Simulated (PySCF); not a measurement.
# Run report: C₇H₁₂O, geometry relaxation

- system: C₇H₁₂O, SMILES C=CC(=O)CCCC
- method: PBE0-D3(BJ)/def2-SVP geometry optimisation from a GFN2-xTB Hessian, gas phase (PySCF 2.14.0)

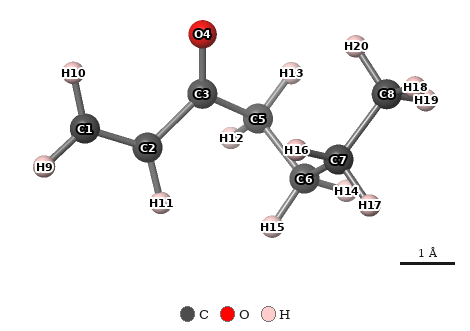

The structure as given in the input (ball-and-stick view, seen at a tilt; atoms are numbered from 1 in the order of the input). Bond lengths as drawn: C–C 1.33 to 1.53 Å, C–H 1.08 to 1.09 Å and C–O 1.21 Å.

### Input file
```
{"job": {"kind": "geom", "xc": "PBE0", "basis": "def2-SVP", "d3": "d3bj", "grid": 1, "maxiter": 40}, "charge": 0, "multiplicity": 1}
C      2.889611     1.363994    -0.318745
C      2.053311     0.411689    -0.711460
C      1.265434    -0.372805     0.267246
O      1.042358     0.021919     1.389455
C      0.761048    -1.706458    -0.239209
C     -0.258938    -1.535104    -1.372332
C     -1.419175    -0.608478    -1.004925
C     -2.219102    -1.096278     0.197121
H      3.473879     1.948568    -1.009145
H      3.004318     1.579576     0.731740
H      1.916758     0.172477    -1.756142
H      1.611697    -2.284727    -0.608170
H      0.308651    -2.246946     0.592498
H     -0.653126    -2.520171    -1.632953
H      0.240202    -1.133647    -2.257220
H     -1.030676     0.391069    -0.795554
H     -2.081196    -0.530988    -1.871272
H     -3.105895    -0.481151     0.330980
H     -2.535386    -2.127729     0.053940
H     -1.626068    -1.032655     1.105197
```

The first line tells a small driver script what to run in PySCF; the rest is the geometry in Å.

Launch command:
```bash
OMP_NUM_THREADS=1 python <driver script> task.json out
```

### Output
```
step      E/eV     max force
  0     -9483.57509   0.6908
  1     -9483.64140   0.3103
  2     -9483.66006   0.4636
  3     -9483.63379   0.5137
  4     -9483.66582   0.1476
  5     -9483.66926   0.2709
  6     -9483.67015   0.3111
  7     -9483.67445   0.1221
  8     -9483.67704   0.1433
  9     -9483.67886   0.1829
 10     -9483.68022   0.1928
 11     -9483.68093   0.1284
 12     -9483.68158   0.0477
 13     -9483.68172   0.0414
 14     -9483.68188   0.0455
 15     -9483.68196   0.0253
 16     -9483.68198   0.0264
 17     -9483.68201   0.0375
 18     -9483.68203   0.0201
```

### Trajectory as extended XYZ (Å, eV, eV/Å), 11 of the 19 frames kept, from step=0 to step=18
```
20
Properties=species:S:1:pos:R:3:forces:R:3 step=0 energy=-9483.57509
C     2.8896    1.3640   -0.3187   -0.0200   0.0540   0.0030
C     2.0533    0.4117   -0.7115   -0.1480   0.0620   0.1900
C     1.2654   -0.3728    0.2672   -0.1070  -0.4130   0.0490
O     1.0424    0.0219    1.3895    0.0420   0.0390   0.1400
C     0.7610   -1.7065   -0.2392   -0.3290   0.3240  -0.1970
C    -0.2589   -1.5351   -1.3723   -0.0850   0.3990   0.4680
C    -1.4192   -0.6085   -1.0049    0.0520  -0.6460   0.2390
C    -2.2191   -1.0963    0.1971    0.2930   0.3240  -0.5000
H     3.4739    1.9486   -1.0091    0.3190   0.2620  -0.4450
H     3.0043    1.5796    0.7317    0.0000   0.0950   0.6000
H     1.9168    0.1725   -1.7561    0.0850  -0.1230  -0.5100
H     1.6117   -2.2847   -0.6082    0.2910  -0.2130  -0.0840
H     0.3087   -2.2469    0.5925   -0.0160  -0.1200   0.3000
H    -0.6531   -2.5202   -1.6330   -0.0640  -0.3060  -0.1810
H     0.2402   -1.1336   -2.2572    0.1360  -0.0110  -0.3520
H    -1.0307    0.3911   -0.7956    0.0590   0.3920  -0.0300
H    -2.0812   -0.5310   -1.8713   -0.1570   0.1340  -0.2710
H    -3.1059   -0.4812    0.3310   -0.3830   0.1990   0.1370
H    -2.5354   -2.1277    0.0539   -0.1740  -0.4440   0.0010
H    -1.6261   -1.0327    1.1052    0.2040  -0.0100   0.4440
20
Properties=species:S:1:pos:R:3:forces:R:3 step=2 energy=-9483.66006
C     2.8232    1.4362   -0.3035   -0.3060  -0.3460   0.0400
C     2.1288    0.3601   -0.7120    0.2790   0.3590   0.0000
C     1.3283   -0.4410    0.2566   -0.0200  -0.0920   0.0570
O     1.1559   -0.0742    1.3997   -0.0070  -0.0170  -0.0300
C     0.7537   -1.7389   -0.2653   -0.0710   0.0710  -0.0310
C    -0.2771   -1.5332   -1.3803   -0.0100   0.0810   0.0920
C    -1.4304   -0.6060   -1.0050    0.0080  -0.1070   0.0620
C    -2.2205   -1.0597    0.2136    0.0400   0.0480  -0.1050
H     3.4293    2.0268   -0.9890    0.0710   0.0610  -0.0990
H     2.7906    1.7414    0.7539   -0.0490  -0.1180  -0.2130
H     2.1452    0.0239   -1.7613    0.0780   0.1280   0.2360
H     1.5833   -2.3538   -0.6506    0.0510  -0.0370  -0.0160
H     0.3109   -2.2698    0.5868    0.0020  -0.0280   0.0600
H    -0.6762   -2.5200   -1.6626   -0.0120  -0.0610  -0.0440
H     0.2221   -1.1366   -2.2779    0.0200  -0.0110  -0.0790
H    -1.0394    0.4096   -0.8278    0.0070   0.0670  -0.0130
H    -2.1034   -0.5265   -1.8728   -0.0320   0.0360  -0.0550
H    -3.0940   -0.4146    0.3768   -0.0620   0.0340   0.0300
H    -2.5846   -2.0904    0.0879   -0.0290  -0.0660   0.0150
H    -1.6081   -1.0213    1.1236    0.0430  -0.0020   0.0950
20
Properties=species:S:1:pos:R:3:forces:R:3 step=4 energy=-9483.66582
C     2.8458    1.4331   -0.2994    0.0060   0.0540   0.0280
C     2.1529    0.3682   -0.7121    0.0270  -0.0710  -0.1100
C     1.3352   -0.4338    0.2485    0.0110  -0.0140  -0.1340
O     1.1552   -0.0617    1.3864   -0.0210   0.0290   0.1400
C     0.7501   -1.7282   -0.2693    0.0530  -0.0370  -0.0030
C    -0.2858   -1.5279   -1.3797   -0.0040  -0.0490  -0.0380
C    -1.4482   -0.6134   -1.0030    0.0130   0.0200  -0.0580
C    -2.2332   -1.0688    0.2154   -0.0070   0.0050   0.0830
H     3.4641    2.0215   -0.9850   -0.0340  -0.0260   0.0610
H     2.8017    1.7278    0.7572   -0.0130  -0.0190  -0.1160
H     2.1894    0.0421   -1.7609    0.0090   0.0310   0.1440
H     1.5787   -2.3508   -0.6546   -0.0420   0.0290   0.0080
H     0.3146   -2.2529    0.5939    0.0060   0.0090  -0.0320
H    -0.6740   -2.5222   -1.6656    0.0030   0.0410   0.0160
H     0.2081   -1.1334   -2.2847   -0.0100   0.0050   0.0210
H    -1.0681    0.4087   -0.8314    0.0110   0.0250   0.0070
H    -2.1216   -0.5345   -1.8736    0.0050  -0.0140   0.0130
H    -3.1237   -0.4412    0.3713    0.0080   0.0010   0.0040
H    -2.5764   -2.1098    0.1040   -0.0160  -0.0260  -0.0050
H    -1.6273   -1.0107    1.1336   -0.0060   0.0060  -0.0300
20
Properties=species:S:1:pos:R:3:forces:R:3 step=5 energy=-9483.66926
C     2.7959    1.4525   -0.2901   -0.1240  -0.2230  -0.0910
C     2.1469    0.3530   -0.7009    0.1280   0.1970   0.0830
C     1.3429   -0.4701    0.2542    0.0120   0.0800   0.0460
O     1.1743   -0.1192    1.4034    0.0050  -0.0310  -0.0720
C     0.7524   -1.7552   -0.2808    0.0440  -0.0200   0.0100
C    -0.2841   -1.5416   -1.3891    0.0100  -0.0420  -0.0430
C    -1.4326   -0.6085   -1.0145   -0.0060   0.0680  -0.0110
C    -2.2085   -1.0318    0.2241   -0.0170  -0.0420   0.0440
H     3.3964    2.0618   -0.9728   -0.0360  -0.0440   0.0360
H     2.7349    1.7521    0.7621   -0.0330  -0.0120  -0.0460
H     2.2010    0.0234   -1.7445    0.0180   0.0130   0.0360
H     1.5793   -2.3756   -0.6726   -0.0360   0.0230   0.0020
H     0.3167   -2.2884    0.5768    0.0000   0.0070  -0.0280
H    -0.6877   -2.5309   -1.6702    0.0050   0.0340   0.0190
H     0.2130   -1.1589   -2.2980   -0.0170   0.0060   0.0370
H    -1.0401    0.4150   -0.8672   -0.0060  -0.0410   0.0040
H    -2.1157   -0.5388   -1.8791    0.0130  -0.0130   0.0300
H    -3.0897   -0.3898    0.3807    0.0370  -0.0140  -0.0100
H    -2.5686   -2.0722    0.1363    0.0190   0.0550   0.0020
H    -1.5889   -0.9645    1.1332   -0.0170  -0.0020  -0.0470
20
Properties=species:S:1:pos:R:3:forces:R:3 step=7 energy=-9483.67445
C     2.7630    1.4521   -0.2869   -0.0340   0.0410   0.0960
C     2.1496    0.3376   -0.6940    0.0230  -0.0240  -0.0190
C     1.3258   -0.4752    0.2497    0.0130  -0.0020   0.0410
O     1.1210   -0.1152    1.3900    0.0040   0.0000  -0.0650
C     0.7594   -1.7656   -0.2936   -0.0490  -0.0110   0.0140
C    -0.2834   -1.5466   -1.3959    0.0000   0.0300   0.0020
C    -1.4216   -0.6032   -1.0130   -0.0150   0.0070   0.0200
C    -2.1860   -1.0170    0.2365   -0.0540  -0.0030  -0.0090
H     3.3804    2.0517   -0.9590    0.0160   0.0170  -0.0100
H     2.6497    1.7808    0.7546   -0.0050  -0.0460  -0.1130
H     2.2492   -0.0204   -1.7256    0.0150   0.0300   0.0610
H     1.5898   -2.3693   -0.6974    0.0200  -0.0150  -0.0110
H     0.3296   -2.3150    0.5557   -0.0020   0.0000  -0.0030
H    -0.6969   -2.5313   -1.6718   -0.0030  -0.0130  -0.0100
H     0.2106   -1.1640   -2.3055   -0.0080  -0.0030   0.0040
H    -1.0207    0.4172   -0.8733   -0.0010  -0.0210  -0.0020
H    -2.1142   -0.5359   -1.8689    0.0000   0.0110   0.0000
H    -3.0467   -0.3507    0.4145    0.0680  -0.0490  -0.0150
H    -2.5759   -2.0463    0.1451    0.0280   0.0570   0.0160
H    -1.5449   -0.9717    1.1301   -0.0160  -0.0050   0.0020
20
Properties=species:S:1:pos:R:3:forces:R:3 step=9 energy=-9483.67886
C     2.7205    1.4634   -0.2915   -0.0480  -0.0670   0.0650
C     2.1939    0.2983   -0.6865    0.0340   0.0830  -0.0020
C     1.3286   -0.4968    0.2362   -0.0390   0.0300   0.0860
O     1.0710   -0.1082    1.3574    0.0390  -0.0500  -0.1230
C     0.7592   -1.7853   -0.3099    0.0200   0.0070  -0.0050
C    -0.2887   -1.5410   -1.4035   -0.0060  -0.0020   0.0060
C    -1.4131   -0.5901   -0.9992    0.0110  -0.0310  -0.0340
C    -2.1676   -1.0060    0.2527    0.0070   0.0160   0.0240
H     3.3548    2.0641   -0.9480    0.0020   0.0040   0.0110
H     2.5181    1.8296    0.7254    0.0090  -0.0670  -0.1700
H     2.3777   -0.0987   -1.6942   -0.0030   0.0510   0.1270
H     1.5814   -2.3939   -0.7249   -0.0110   0.0080   0.0060
H     0.3248   -2.3358    0.5362    0.0030  -0.0030   0.0010
H    -0.7135   -2.5186   -1.6901    0.0000   0.0080  -0.0010
H     0.2039   -1.1509   -2.3102    0.0050   0.0040  -0.0050
H    -0.9986    0.4219   -0.8536    0.0150   0.0410   0.0050
H    -2.1127   -0.5045   -1.8472   -0.0060   0.0000  -0.0120
H    -3.0268   -0.3436    0.4326   -0.0180   0.0080   0.0120
H    -2.5522   -2.0343    0.1668   -0.0220  -0.0430  -0.0060
H    -1.5230   -0.9576    1.1427    0.0090   0.0040   0.0160
20
Properties=species:S:1:pos:R:3:forces:R:3 step=11 energy=-9483.68093
C     2.6831    1.4728   -0.2972   -0.0380  -0.1150  -0.0170
C     2.2064    0.2810   -0.6736    0.0580   0.0880  -0.0330
C     1.3348   -0.5172    0.2388    0.0240  -0.0380  -0.0870
O     1.0764   -0.1356    1.3590   -0.0420   0.0320   0.1170
C     0.7608   -1.7989   -0.3184   -0.0070   0.0120  -0.0020
C    -0.2881   -1.5400   -1.4086    0.0050  -0.0140   0.0010
C    -1.4056   -0.5835   -0.9992    0.0020   0.0310   0.0080
C    -2.1553   -0.9910    0.2606   -0.0240  -0.0100   0.0200
H     3.3205    2.0772   -0.9468    0.0050  -0.0030  -0.0070
H     2.4332    1.8577    0.6970   -0.0090  -0.0040  -0.0140
H     2.4371   -0.1371   -1.6604   -0.0050   0.0300   0.0390
H     1.5795   -2.4072   -0.7395    0.0000   0.0020  -0.0050
H     0.3255   -2.3555    0.5233    0.0010   0.0020  -0.0020
H    -0.7200   -2.5128   -1.7007    0.0010   0.0030   0.0010
H     0.2064   -1.1480   -2.3136    0.0020   0.0040  -0.0010
H    -0.9843    0.4285   -0.8588   -0.0090  -0.0190   0.0010
H    -2.1099   -0.4958   -1.8440    0.0040  -0.0020   0.0080
H    -3.0030   -0.3141    0.4528    0.0330  -0.0270  -0.0100
H    -2.5603   -2.0142    0.1757    0.0200   0.0340   0.0040
H    -1.4994   -0.9543    1.1446   -0.0220  -0.0060  -0.0220
20
Properties=species:S:1:pos:R:3:forces:R:3 step=13 energy=-9483.68172
C     2.6990    1.4662   -0.3039    0.0160   0.0280   0.0260
C     2.2185    0.2771   -0.6751   -0.0280  -0.0160   0.0010
C     1.3322   -0.5074    0.2363   -0.0090   0.0110   0.0180
O     1.0573   -0.1121    1.3498    0.0150  -0.0070  -0.0280
C     0.7595   -1.7905   -0.3163    0.0000  -0.0060  -0.0030
C    -0.2888   -1.5305   -1.4064   -0.0020   0.0020   0.0000
C    -1.4112   -0.5815   -0.9918    0.0010  -0.0030  -0.0050
C    -2.1630   -1.0055    0.2607    0.0020   0.0020   0.0010
H     3.3454    2.0608   -0.9539    0.0040   0.0020   0.0030
H     2.4425    1.8611    0.6850    0.0000  -0.0080  -0.0240
H     2.4526   -0.1471   -1.6570    0.0050  -0.0030   0.0080
H     1.5772   -2.3998   -0.7375    0.0000   0.0000  -0.0010
H     0.3229   -2.3455    0.5258    0.0000   0.0000  -0.0010
H    -0.7163   -2.5033   -1.7047    0.0010   0.0020   0.0000
H     0.2056   -1.1304   -2.3081    0.0000   0.0000   0.0000
H    -0.9957    0.4304   -0.8403    0.0010   0.0030   0.0010
H    -2.1131   -0.4901   -1.8379    0.0000   0.0000   0.0010
H    -3.0196   -0.3415    0.4501   -0.0060   0.0030   0.0030
H    -2.5530   -2.0323    0.1676   -0.0030  -0.0100  -0.0020
H    -1.5145   -0.9657    1.1486    0.0040   0.0000   0.0040
20
Properties=species:S:1:pos:R:3:forces:R:3 step=14 energy=-9483.68188
C     2.6975    1.4667   -0.3085    0.0130   0.0250   0.0200
C     2.2256    0.2720   -0.6730   -0.0090  -0.0300  -0.0330
C     1.3331   -0.5079    0.2359   -0.0080   0.0100   0.0180
O     1.0541   -0.1087    1.3469    0.0080  -0.0090  -0.0220
C     0.7588   -1.7902   -0.3169    0.0020   0.0030  -0.0020
C    -0.2890   -1.5261   -1.4066   -0.0040   0.0000   0.0040
C    -1.4120   -0.5793   -0.9887   -0.0010  -0.0040   0.0060
C    -2.1645   -1.0088    0.2621    0.0070  -0.0030  -0.0060
H     3.3486    2.0580   -0.9569    0.0010  -0.0020   0.0040
H     2.4281    1.8699    0.6733    0.0000  -0.0030  -0.0140
H     2.4731   -0.1615   -1.6485   -0.0050   0.0110   0.0300
H     1.5751   -2.4006   -0.7391    0.0020  -0.0020  -0.0020
H     0.3208   -2.3452    0.5243    0.0000  -0.0020   0.0010
H    -0.7159   -2.4978   -1.7091    0.0000   0.0010  -0.0010
H     0.2061   -1.1220   -2.3060    0.0000   0.0010  -0.0020
H    -0.9969    0.4321   -0.8326   -0.0010   0.0010   0.0000
H    -2.1134   -0.4850   -1.8347   -0.0020   0.0020  -0.0010
H    -3.0222   -0.3469    0.4534   -0.0060   0.0040   0.0010
H    -2.5529   -2.0360    0.1650    0.0000  -0.0030   0.0000
H    -1.5164   -0.9708    1.1506    0.0020  -0.0010   0.0010
20
Properties=species:S:1:pos:R:3:forces:R:3 step=16 energy=-9483.68198
C     2.7039    1.4658   -0.3122    0.0230   0.0120  -0.0050
C     2.2362    0.2678   -0.6714   -0.0210  -0.0150  -0.0040
C     1.3325   -0.5035    0.2342    0.0040  -0.0020   0.0000
O     1.0457   -0.0980    1.3407    0.0040  -0.0010  -0.0110
C     0.7580   -1.7860   -0.3178   -0.0020  -0.0010   0.0030
C    -0.2908   -1.5203   -1.4063    0.0000   0.0010  -0.0030
C    -1.4169   -0.5788   -0.9851   -0.0020   0.0030   0.0040
C    -2.1683   -1.0161    0.2636   -0.0030   0.0000   0.0000
H     3.3641    2.0497   -0.9584   -0.0050   0.0010   0.0100
H     2.4222    1.8780    0.6617   -0.0020   0.0070   0.0050
H     2.4951   -0.1743   -1.6392   -0.0010   0.0000   0.0080
H     1.5732   -2.3968   -0.7413    0.0000   0.0010   0.0000
H     0.3200   -2.3409    0.5237    0.0010   0.0000  -0.0030
H    -0.7147   -2.4918   -1.7131    0.0000  -0.0020  -0.0010
H     0.2037   -1.1110   -2.3039   -0.0020   0.0000   0.0010
H    -1.0056    0.4336   -0.8249   -0.0020  -0.0040   0.0000
H    -2.1182   -0.4835   -1.8312    0.0000   0.0000   0.0020
H    -3.0294   -0.3584    0.4571    0.0050  -0.0040  -0.0020
H    -2.5524   -2.0449    0.1625    0.0030   0.0040   0.0010
H    -1.5207   -0.9783    1.1525   -0.0020  -0.0020  -0.0040
20
Properties=species:S:1:pos:R:3:forces:R:3 step=18 energy=-9483.68203
C     2.7110    1.4646   -0.3094    0.0020   0.0160   0.0120
C     2.2373    0.2697   -0.6716   -0.0040  -0.0130  -0.0080
C     1.3306   -0.5001    0.2318   -0.0050   0.0050   0.0080
O     1.0408   -0.0926    1.3368    0.0040  -0.0040  -0.0090
C     0.7572   -1.7835   -0.3192    0.0000   0.0000  -0.0010
C    -0.2927   -1.5205   -1.4073   -0.0010   0.0010   0.0010
C    -1.4205   -0.5810   -0.9860    0.0000  -0.0010  -0.0010
C    -2.1687   -1.0176    0.2647    0.0020  -0.0010  -0.0010
H     3.3745    2.0473   -0.9530    0.0010  -0.0010   0.0010
H     2.4293    1.8773    0.6647    0.0020  -0.0040  -0.0070
H     2.4962   -0.1727   -1.6393   -0.0010   0.0030   0.0050
H     1.5729   -2.3938   -0.7425    0.0010   0.0000  -0.0010
H     0.3202   -2.3383    0.5227    0.0000  -0.0010   0.0000
H    -0.7149   -2.4932   -1.7130    0.0000   0.0000  -0.0010
H     0.2001   -1.1109   -2.3056    0.0010   0.0010  -0.0010
H    -1.0115    0.4325   -0.8282    0.0000   0.0020   0.0010
H    -2.1235   -0.4891   -1.8310    0.0000   0.0000   0.0000
H    -3.0321   -0.3632    0.4565   -0.0030   0.0010   0.0020
H    -2.5482   -2.0482    0.1672   -0.0010  -0.0040  -0.0010
H    -1.5204   -0.9745    1.1527    0.0010  -0.0010   0.0010
```

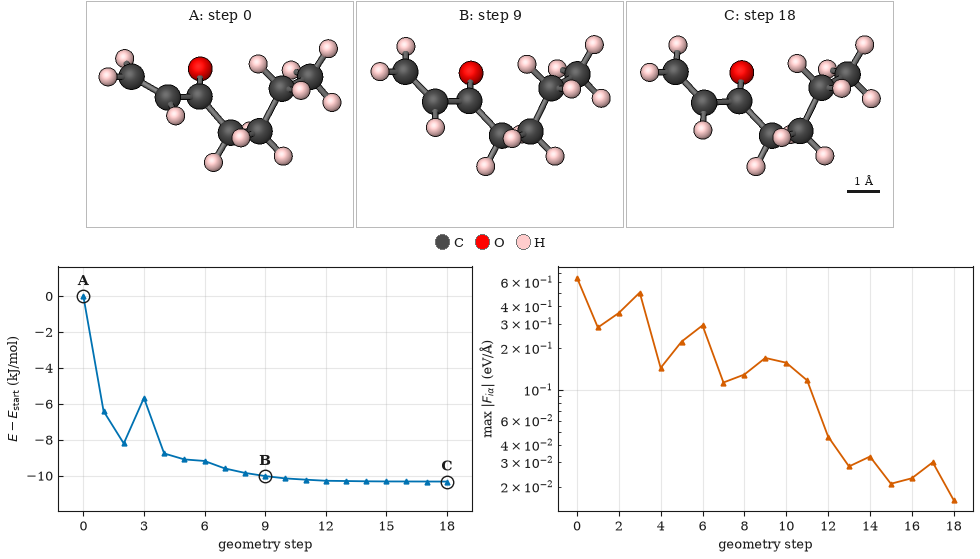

Frames of the relaxation (ball-and-stick view, seen at a tilt) above the curves, on which the letters mark them (steps are counted from 0).

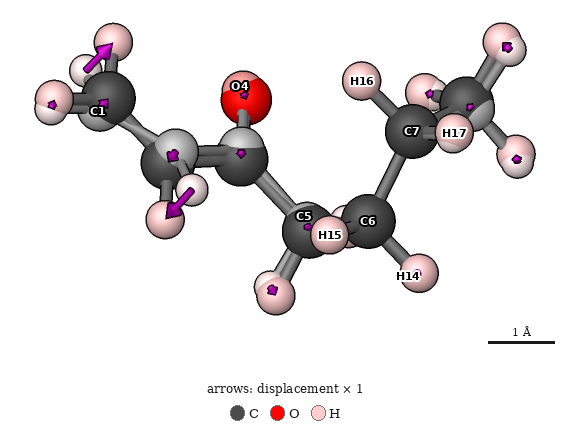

Start (faint) and end (solid) with the displacements as pink arrows, at true length (ball-and-stick view, seen at a tilt). The two geometries are laid on each other by the best rigid fit. The atom that moves furthest after the best rigid fit is H11 (0.69 Å). Largest moves by element: H 0.69 Å, C 0.24 Å, O 0.12 Å. Among the contacts that change: C1–H10 1.078 → 1.095 Å, C2–H11 1.080 → 1.095 Å, C2–C3 1.481 → 1.494 Å, C5–H12 1.093 → 1.103 Å. After 18 geometry steps the energy has fallen by 10.3 kJ/mol. Largest force component: 0.65 eV/Å at the start, 0.016 eV/Å at the end. (Atoms are counted from 1 in the order of the input.)

### Summary

| quantity | value |
| --- | --- |
| outcome | converged |
| total energy | −348.518889 hartree |
| hardware | 1 CPU thread, shared host |
| wall time | 5.2 min |
| peak memory | 0.72 GiB |

Hardware used: one thread of Intel Xeon at 2.7 GHz. The machine was shared with other jobs.
